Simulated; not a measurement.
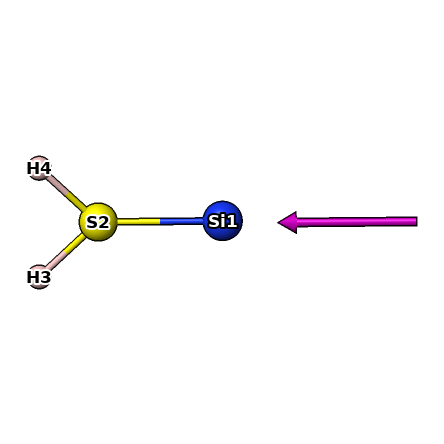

The arrow beside the molecule shows the direction of the dipole moment, from the negative to the positive end (its length means nothing). The geometry was computed by an optimisation with PBE-D4/def2-SVP. No frequency run is at hand to confirm it as a minimum. Method: RKS PBE-D4/def2-SVP.

Question: How large is the dipole moment?

Answer: 2.17 D; it points from the side of Si1 to the side of H3, H4 (the outermost atoms at the two ends).

Cost: the run behind this (4 atoms in its input) took 2 s of wall time on 2 threads of Arm Neoverse V1. The host was shared with other jobs. The program was a development build.
